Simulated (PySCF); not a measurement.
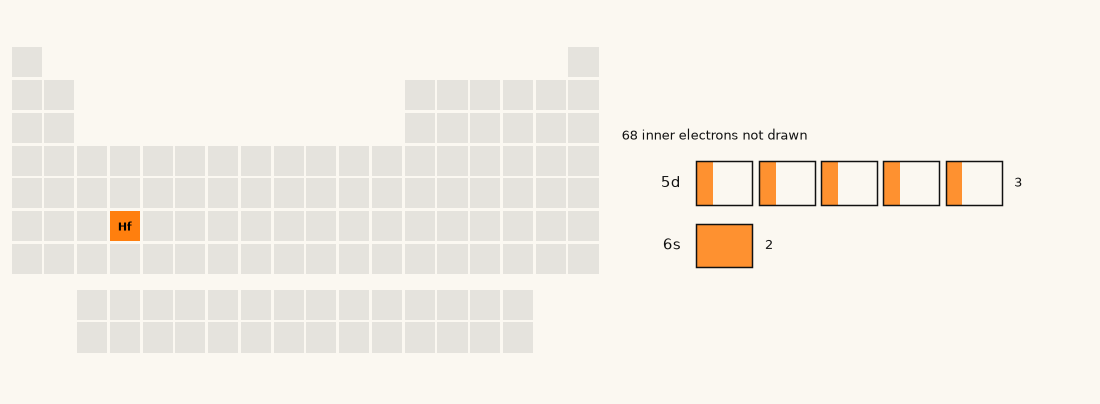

Fig. 1: Left, the place of hafnium in the periodic table; right, the outer shells of the nominal configuration: a box for each of the 2l + 1 orbitals, shaded by the share of the shell that is filled, with the electron count at the right.

**Hf⁻: atomic calculation**

Hf⁻, configuration 1s2 2s2 2p6 3s2 3p6 3d10 4s2 4p6 4d10 4f14 5s2 5p6 5d3 6s2, multiplicity 4. Computed at this level: unrestricted HF, def2-QZVPPD with ECP60, scalar-relativistic core potential (PySCF).

Input:
```python
from pyscf import gto, scf, dft, mp, cc
mol = gto.M(atom="Hf 0 0 0", charge=-1, spin=3, symmetry="D2h",
            basis="def2-QZVPPD",
            ecp="def2-QZVPPD")
mf = scf.UHF(mol)
mf.irrep_nelec = {'Ag': (2, 2), 'B1g': (1, 0), 'B2g': (1, 0), 'B3g': (1, 0), 'B1u': (1, 1), 'B2u': (1, 1), 'B3u': (1, 1)}
mf.kernel()
```

The script is an equivalent of what the driver set up; the driver started from orbitals of its own, so the log can be shorter than this script's would be, and it computed the properties (radii, ⟨L²⟩, response) afterwards. It held the occupations shell by shell, which the script's counts by irreducible representation don't always enforce.

The program's output (extracts):
```
damping factor = 0
level_shift factor = 0
DIIS = <class 'pyscf.scf.diis.CDIIS'>
diis_start_cycle = 1
diis_space = 10
diis_damp = 0
SCF conv_tol = 1e-09
SCF conv_tol_grad = None
number electrons alpha = 8  beta = 5
cycle= 1 E= -47.3226321350635  delta_E= -0.00373  |g|= 0.0193  |ddm|= 0.0279
cycle= 2 E= -47.3227987466933  delta_E= -0.000167  |g|= 0.00446  |ddm|= 0.0076
cycle= 3 E= -47.3228103260914  delta_E= -1.16e-05  |g|= 0.00051  |ddm|= 0.00962
cycle= 4 E= -47.3228110507094  delta_E= -7.25e-07  |g|= 0.000305  |ddm|= 0.00554
cycle= 5 E= -47.3228113693697  delta_E= -3.19e-07  |g|= 6.97e-05  |ddm|= 0.00741
cycle= 6 E= -47.3228114018371  delta_E= -3.25e-08  |g|= 1.97e-05  |ddm|= 0.00387
cycle= 7 E= -47.3228114050877  delta_E= -3.25e-09  |g|= 6.59e-06  |ddm|= 0.00135
cycle= 8 E= -47.32281140546  delta_E= -3.72e-10  |g|= 3.99e-07  |ddm|= 0.00052
converged SCF energy = -47.32281140546  <S^2> = 3.8480301  2S+1 = 4.0487184
```

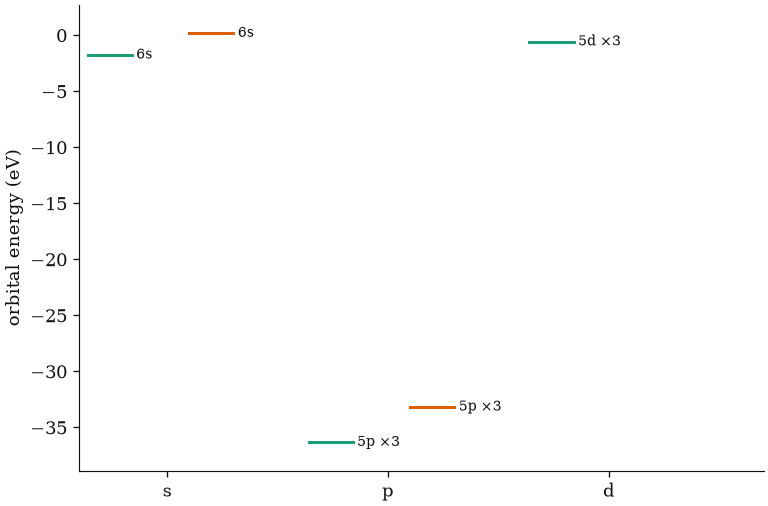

Fig. 2: Orbital energies of the mean field, from the top down to −36.3 eV, by angular momentum, α spin at the left of each column and β at the right; ×n counts the orbitals under one label. The highest filled orbital is 6s β at 0.170 eV, the lowest empty one p β at 3.81 eV. A filled level above zero isn't a property of the atom (see the remarks).

Results in brief:

```
                                                quantity                                        value
                                                 outcome  converged; a filled orbital lies above zero
total energy (valence electrons, under a core potential)                           −47.322811 hartree
                                                    ⟨S²⟩                                        3.848
                                                    ⟨L²⟩                                        12.04
                                          SCF iterations                                            8
                                                hardware                    1 CPU thread, shared host
                                                CPU time                      1.6 s (integrals apart)
```

Notes:

The highest filled orbital (6s, 0.170 eV) lies above zero. Hartree–Fock in this basis doesn't bind the extra electron, and only the finite basis holds it.
